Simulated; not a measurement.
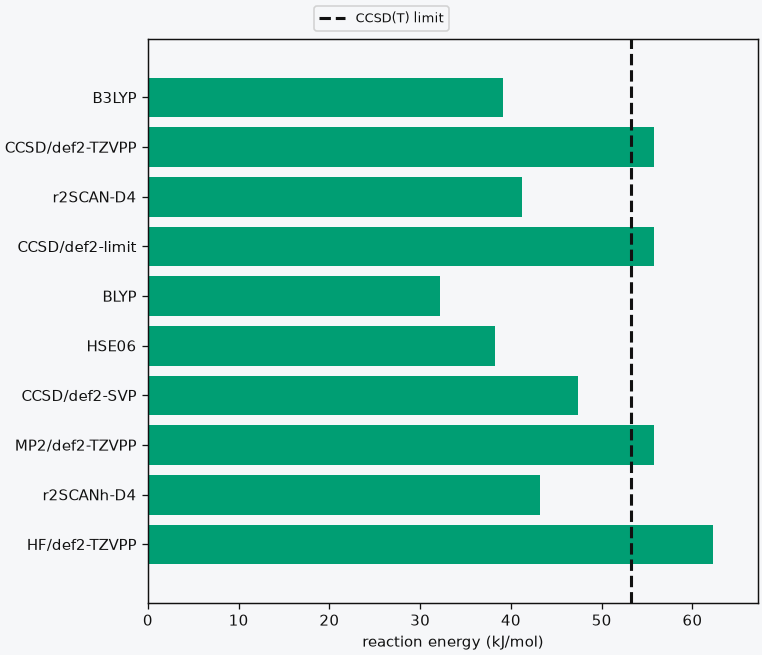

Electronic reaction energy of C₄H₁₁B (BCC(C)C) + GeNH₅ ([NH2][GeH3]) → CH₈BGeN (BC[NH][GeH3]) + C₃H₈ (CCC) (SMILES in brackets) at several levels (functionals in def2-TZVPP unless a basis is named), isolated molecules at PBE0-D4 triple-zeta geometries, minima by their frequencies, no zero-point or thermal terms. The line is frozen-core CCSD(T) at the basis limit (MP2 extrapolated from triple and quadruple zeta, plus CCSD(T) less MP2 in a smaller set). No dispersion term is added to B3LYP, BLYP and HSE06. The distance of CCSD/def2-TZVPP, CCSD/def2-SVP and MP2/def2-TZVPP to the limit includes basis error.

**What do zero-point energy and temperature add?**

Zero-point change −0.9 kJ/mol; at 298.15 K and 1 bar the CCSD(T) limit plus thermal terms gives an enthalpy of reaction of 51.9 and a free energy of 52.8 kJ/mol (harmonic PBE0-D4 modes, ideal gas).

**Give the values.**

```csv
level,kJ/mol,less CCSD(T) limit
B3LYP,39.1,−14.2
CCSD/def2-TZVPP,55.8,2.5
r2SCAN-D4,41.2,−12.1
CCSD/def2-limit,55.8,2.5
BLYP,32.2,−21.0
HSE06,38.2,−15.0
CCSD/def2-SVP,47.4,−5.9
MP2/def2-TZVPP,55.8,2.5
r2SCANh-D4,43.2,−10.0
HF/def2-TZVPP,62.3,9.0
CCSD(T) limit,53.2,0.0
```

Known limits of this run: no scalar relativity up to krypton; outer-core shells are correlated without core-valence functions, which makes the correlated values less sure; one conformer of each flexible molecule.
